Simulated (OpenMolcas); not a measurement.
Single-point calculation, with input and output: CH9CuN4 (charge +1) (part 1 of 2)

CH9CuN4, charge +1, multiplicity 2, computed with CASPT2/ANO-R1, sfX2C (OpenMolcas 26.06).

The geometry comes from this level: GFN2-xTB.

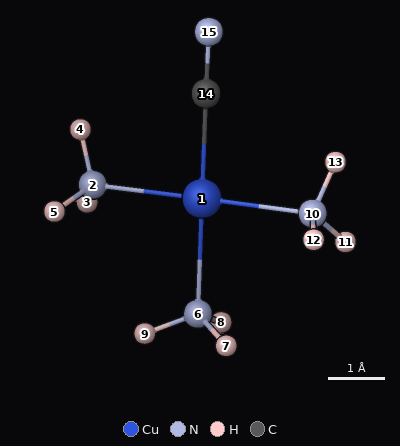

Fig. 1: The structure as given in the input (ball-and-stick view, seen at a tilt; atoms are numbered from 1 in the order of the input). Sticks mark near contacts. Bond lengths as drawn: Cu–N 2.11 to 2.13 Å, C–Cu 1.95 Å, C–N 1.14 Å and H–N 1.02 Å.

### The input
```
&GATEWAY
 COORD=input.xyz
 BASIS=ANO-R1
 GROUP=NoSym
 RICD

&SEWARD

&RASSCF
 FILEORB=$CurrDir/step2.RasOrb
 SPIN=2
 NACTEL=15 0 0
 INACTIVE=28
 RAS2=8
 ORBLISTING=Nothing

&CASPT2
 IPEA=0
 IMAGINARY=0.1
```

### File input.xyz
```
15

Cu     0.003550    -0.307260     0.017370
N      2.115280    -0.295610    -0.030790
H      2.487960     0.243450    -0.806230
H      2.428730    -1.256720    -0.142770
H      2.510040     0.055210     0.836580
N      0.002890     1.826820     0.005510
H     -0.761080     2.202930     0.562380
H     -0.102610     2.180400    -0.943120
H      0.866140     2.212950     0.381380
N     -2.111660    -0.284400     0.005510
H     -2.507430     0.345630    -0.684960
H     -2.479380    -0.044510     0.921000
H     -2.429750    -1.225170    -0.213540
C     -0.005960    -2.255520     0.044670
N     -0.016730    -3.398200     0.047010
```

Launch command:
```bash
export MOLCAS_MEM=1860
pymolcas step7.inp > step7.log
```

### Output
```
--- Start Module: gateway ---

                                              &GATEWAY

                       available to each process: 1.9 GB of memory, 1 thread

++    Symmetry information:
      ---------------------

                    Character Table for C1

                             E
                    a        1  x, y, xy, Rz, z, xz, Ry, yz, Rx, I
--

++    Basis set information:
      ----------------------

      Basis set label: CU.ANO-R...5S3P2D1F.

      Electronic valence basis set:
      ------------------
      Associated Effective Charge  29.000000 au
      Associated Actual Charge     29.000000 au
      Nuclear Model: Finite nucleus - Gaussian distribution
        Gaussian exponent, Xi/bohr**(-2):  2.76660E+08

      Shell  nPrim  nBasis  Cartesian Spherical Contaminant
         s      21       5        X
         p      13       3        X
         d       9       2                 X
         f       5       1                 X

      Basis set label: N.ANO-R...3S2P1D.

      Electronic valence basis set:
      ------------------
      Associated Effective Charge   7.000000 au
      Associated Actual Charge      7.000000 au
      Nuclear Model: Finite nucleus - Gaussian distribution
        Gaussian exponent, Xi/bohr**(-2):  6.28656E+08

      Shell  nPrim  nBasis  Cartesian Spherical Contaminant
         s      13       3        X
         p       8       2        X
         d       4       1                 X

      Basis set label: H.ANO-R...2S1P.

      Electronic valence basis set:
      ------------------
      Associated Effective Charge   1.000000 au
      Associated Actual Charge      1.000000 au
      Nuclear Model: Finite nucleus - Gaussian distribution
        Gaussian exponent, Xi/bohr**(-2):  2.12482E+09

      Shell  nPrim  nBasis  Cartesian Spherical Contaminant
         s       7       2        X
         p       4       1        X

      Basis set label: N.ANO-R...3S2P1D.

      Electronic valence basis set:
      ------------------
      Associated Effective Charge   7.000000 au
      Associated Actual Charge      7.000000 au
      Nuclear Model: Finite nucleus - Gaussian distribution
        Gaussian exponent, Xi/bohr**(-2):  6.28656E+08

      Shell  nPrim  nBasis  Cartesian Spherical Contaminant
         s      13       3        X
         p       8       2        X
         d       4       1                 X

      Basis set label: H.ANO-R...2S1P.

      Electronic valence basis set:
      ------------------
      Associated Effective Charge   1.000000 au
      Associated Actual Charge      1.000000 au
      Nuclear Model: Finite nucleus - Gaussian distribution
        Gaussian exponent, Xi/bohr**(-2):  2.12482E+09

      Shell  nPrim  nBasis  Cartesian Spherical Contaminant
         s       7       2        X
         p       4       1        X

      Basis set label: N.ANO-R...3S2P1D.

      Electronic valence basis set:
      ------------------
      Associated Effective Charge   7.000000 au
      Associated Actual Charge      7.000000 au
      Nuclear Model: Finite nucleus - Gaussian distribution
        Gaussian exponent, Xi/bohr**(-2):  6.28656E+08

      Shell  nPrim  nBasis  Cartesian Spherical Contaminant
         s      13       3        X
         p       8       2        X
         d       4       1                 X

      Basis set label: H.ANO-R...2S1P.

      Electronic valence basis set:
      ------------------
      Associated Effective Charge   1.000000 au
      Associated Actual Charge      1.000000 au
      Nuclear Model: Finite nucleus - Gaussian distribution
        Gaussian exponent, Xi/bohr**(-2):  2.12482E+09

      Shell  nPrim  nBasis  Cartesian Spherical Contaminant
         s       7       2        X
         p       4       1        X

      Basis set label: C.ANO-R...3S2P1D.

      Electronic valence basis set:
      ------------------
      Associated Effective Charge   6.000000 au
      Associated Actual Charge      6.000000 au
      Nuclear Model: Finite nucleus - Gaussian distribution
        Gaussian exponent, Xi/bohr**(-2):  6.80775E+08

      Shell  nPrim  nBasis  Cartesian Spherical Contaminant
         s      12       3        X
         p       7       2        X
         d       3       1                 X

      Basis set label: N.ANO-R...3S2P1D.

      Electronic valence basis set:
      ------------------
      Associated Effective Charge   7.000000 au
      Associated Actual Charge      7.000000 au
      Nuclear Model: Finite nucleus - Gaussian distribution
        Gaussian exponent, Xi/bohr**(-2):  6.28656E+08

      Shell  nPrim  nBasis  Cartesian Spherical Contaminant
         s      13       3        X
         p       8       2        X
         d       4       1                 X
--

++    Molecular structure info:
      -------------------------

                    ************************************************
                    **** Cartesian Coordinates / bohr, angstrom ****
                    ************************************************

     Center  Label                x              y              z                     x              y              z
        1      CU1              0.006709      -0.580637       0.032825              0.003550      -0.307260       0.017370
        2      N2               3.997300      -0.558622      -0.058185              2.115280      -0.295610      -0.030790
        3      H3               4.701563       0.460054      -1.523554              2.487960       0.243450      -0.806230
        4      H4               4.589635      -2.374857      -0.269796              2.428730      -1.256720      -0.142770
        5      H5               4.743288       0.104332       1.580907              2.510040       0.055210       0.836580
        6      N6               0.005461       3.452189       0.010412              0.002890       1.826820       0.005510
        7      H7              -1.438233       4.162934       1.062744             -0.761080       2.202930       0.562380
        8      H8              -0.193905       4.120359      -1.782239             -0.102610       2.180400      -0.943120
        9      H9               1.636767       4.181869       0.720704              0.866140       2.212950       0.381380
       10      N10             -3.990459      -0.537438       0.010412             -2.111660      -0.284400       0.005510
       11      H11             -4.738356       0.653146      -1.294387             -2.507430       0.345630      -0.684960
       12      H12             -4.685349      -0.084112       1.740438             -2.479380      -0.044510       0.921000
       13      H13             -4.591562      -2.315236      -0.403532             -2.429750      -1.225170      -0.213540
       14      C14             -0.011263      -4.262315       0.084414             -0.005960      -2.255520       0.044670
       15      N15             -0.031615      -6.421667       0.088836             -0.016730      -3.398200       0.047010

                    ***************************************
                    *    InterNuclear Distances / bohr    *
                    ***************************************

               1 CU1           2 N2            3 H3            4 H4            5 H5            6 N6
    1 CU1      0.000000
    2 N2       3.991690        0.000000
    3 H3       5.054405        1.918592        0.000000
    4 H4       4.930924        1.922069        3.101798        0.000000
    5 H5       5.030003        1.919017        3.125053        3.097594        0.000000
    6 N6       4.032889        5.659160        5.775751        7.419409        6.010125        0.000000
    7 H7       5.064589        7.286604        7.622162        8.991861        7.412958        1.922710
    8 H8       5.043220        6.513940        6.118035        8.207165        7.198270        1.923485
    9 H9       5.080526        5.352667        5.318042        7.258868        5.197762        1.923046
   10 N10      3.997464        7.988082        8.882527        8.779102        8.897003        5.646637
   11 H11      5.079306        8.905519        9.444674        9.860527        9.923210        5.660472
   12 H12      5.017757        8.879673        9.953084        9.762883        9.431870        6.123897
   13 H13      4.933896        8.773455        9.763138        9.182364        9.845392        7.386959
   14 C14      3.682083        5.459510        6.862729        4.985601        6.626677        7.714878
   15 N15      5.841424        7.115411        8.506519        6.153149        8.222812        9.874238

               7 H7            8 H8            9 H9           10 N10          11 H11          12 H12
    7 H7       0.000000
    8 H8       3.105494        0.000000
    9 H9       3.094023        3.101591        0.000000
   10 N10      5.451125        6.270765        7.378486        0.000000
   11 H11      5.363347        5.736863        7.560071        1.918161        0.000000
   12 H12      5.388918        7.089421        7.694648        1.918688        3.123543        0.000000
   13 H13      7.352560        7.915624        9.070191        1.921780        3.102654        3.095693
   14 C14      8.601058        8.589934        8.626999        5.451072        6.957604        6.484357
   15 N15     10.721980       10.708014       10.752569        7.092443        8.609280        8.034279

              13 H13          14 C14          15 N15
   13 H13      0.000000
   14 C14      5.000835        0.000000
   15 N15      6.156161        2.159453        0.000000

                    *******************************************
                    *    InterNuclear Distances / angstrom    *
                    *******************************************

               1 CU1           2 N2            3 H3            4 H4            5 H5            6 N6
    1 CU1      0.000000
    2 N2       2.112311        0.000000
    3 H3       2.674676        1.015275        0.000000
    4 H4       2.609333        1.017115        1.641401        0.000000
    5 H5       2.661763        1.015500        1.653707        1.639176        0.000000
    6 N6       2.134113        2.994698        3.056396        3.926182        3.180421        0.000000
    7 H7       2.680065        3.855905        4.033474        4.758288        3.922769        1.017454
    8 H8       2.668757        3.447029        3.237525        4.343045        3.809161        1.017864
    9 H9       2.688498        2.832509        2.814187        3.841228        2.750537        1.017632
   10 N10      2.115367        4.227111        4.700431        4.645701        4.708091        2.988072
   11 H11      2.687853        4.712597        4.997906        5.217966        5.251136        2.995393
   12 H12      2.655283        4.698921        5.266945        5.166295        4.991130        3.240627
   13 H13      2.610905        4.642712        5.166430        4.859098        5.209957        3.909011
   14 C14      1.948474        2.889048        3.631600        2.638267        3.506687        4.082537
   15 N15      3.091149        3.765313        4.501456        3.256106        4.351325        5.225222

               7 H7            8 H8            9 H9           10 N10          11 H11          12 H12
    7 H7       0.000000
    8 H8       1.643357        0.000000
    9 H9       1.637286        1.641291        0.000000
   10 N10      2.884611        3.318346        3.904527        0.000000
   11 H11      2.838161        3.035817        4.000617        1.015047        0.000000
   12 H12      2.851692        3.751560        4.071832        1.015326        1.652908        0.000000
   13 H13      3.890807        4.188768        4.799739        1.016962        1.641854        1.638170
   14 C14      4.551484        4.545597        4.565212        2.884583        3.681806        3.431374
   15 N15      5.673828        5.666437        5.690015        3.753159        4.555835        4.251557

              13 H13          14 C14          15 N15
   13 H13      0.000000
   14 C14      2.646328        0.000000
   15 N15      3.257700        1.142733        0.000000

                    **************************************
                    *    Valence Bond Angles / degree    *
                    **************************************
                          Atom centers                 Phi
                      3 H3       2 N2       4 H4       107.73
                      3 H3       2 N2       5 H5       109.04
                      4 H4       2 N2       5 H5       107.50
                      7 H7       6 N6       8 H8       107.69
                      7 H7       6 N6       9 H9       107.13
                      8 H8       6 N6       9 H9       107.48
                     11 H11     10 N10     12 H12      109.00
                     11 H11     10 N10     13 H13      107.80
                     12 H12     10 N10     13 H13      107.43
--

            Nuclear Potential Energy            441.44166106 au

--- Stop Module: gateway /rc=_RC_ALL_IS_WELL_ ---
--- Module gateway spent 2 seconds ---

--- Start Module: seward ---

                                              &SEWARD

                       available to each process: 1.9 GB of memory, 1 thread

               SEWARD will generate:
                  Multipole Moment integrals up to order  2
                  Kinetic Energy integrals
                  Nuclear Attraction integrals (finite nuclei - Gaussian type)
                  One-Electron Hamiltonian integrals
                  Velocity integrals
                  Relativistic X2C integrals
                  Orbital angular momentum around (  0.0003  -0.9688   0.0259 )
                  Velocity quadrupole around (  0.0003  -0.9688   0.0259 )
                  Atomic mean-field integrals
                  RI decomposed two-electron repulsion integrals stored Cholesky style
                   - acCD auxiliary basis
                   - CD Threshold:   1.00E-04

                   Integrals are discarded if absolute value <: 1.00E-14
                   Integral cutoff threshold is set to       <: 1.00E-16

            Nuclear Potential Energy            441.44166106 au

      Basis set specifications :
      Symmetry species         a
      Basis functions          146

--- Stop Module: seward /rc=_RC_ALL_IS_WELL_ ---
--- Module seward spent 10 seconds ---

--- Start Module: rasscf ---

                                              &RASSCF

                       available to each process: 1.9 GB of memory, 1 thread

      Header of the ONEINT file:
      --------------------------

      OrdInt status: non-squared

      Cartesian coordinates in angstrom:
      -----------------------------------------------------
      No.  Label        X            Y            Z
      -----------------------------------------------------
       1   CU1        0.00355000  -0.30726000   0.01737000
       2   N2         2.11528000  -0.29561000  -0.03079000
       3   H3         2.48796000   0.24345000  -0.80623000
       4   H4         2.42873000  -1.25672000  -0.14277000
       5   H5         2.51004000   0.05521000   0.83658000
       6   N6         0.00289000   1.82682000   0.00551000
       7   H7        -0.76108000   2.20293000   0.56238000
       8   H8        -0.10261000   2.18040000  -0.94312000
       9   H9         0.86614000   2.21295000   0.38138000
      10   N10       -2.11166000  -0.28440000   0.00551000
      11   H11       -2.50743000   0.34563000  -0.68496000
      12   H12       -2.47938000  -0.04451000   0.92100000
      13   H13       -2.42975000  -1.22517000  -0.21354000
      14   C14       -0.00596000  -2.25552000   0.04467000
      15   N15       -0.01673000  -3.39820000   0.04701000
      -----------------------------------------------------
      Nuclear repulsion energy =  441.44166106

++    Wave function specifications:
      -----------------------------

      Number of closed shell electrons          56
      Number of electrons in active shells      15
      Max number of holes in RAS1 space          0
      Max nr of electrons in RAS3 space          0
      Number of inactive orbitals               28
      Number of active orbitals                  8
      Number of secondary orbitals             110
      Spin quantum number                      0.5
      State symmetry                             1
--

++    Orbital specifications:
      -----------------------

      Symmetry species                           1
                                                 a
      Frozen orbitals                            0
      Inactive orbitals                         28
      Active orbitals                            8
      RAS1 orbitals                              0
      RAS2 orbitals                              8
      RAS3 orbitals                              0
      Secondary orbitals                       110
      Deleted orbitals                           0
      Number of basis functions                146
--

++    CI expansion specifications:
      ----------------------------
```

The OpenMolcas run behind this (15 atoms in its input) took 45 s of wall time on one thread of Arm Neoverse V1. The host was shared with other jobs.
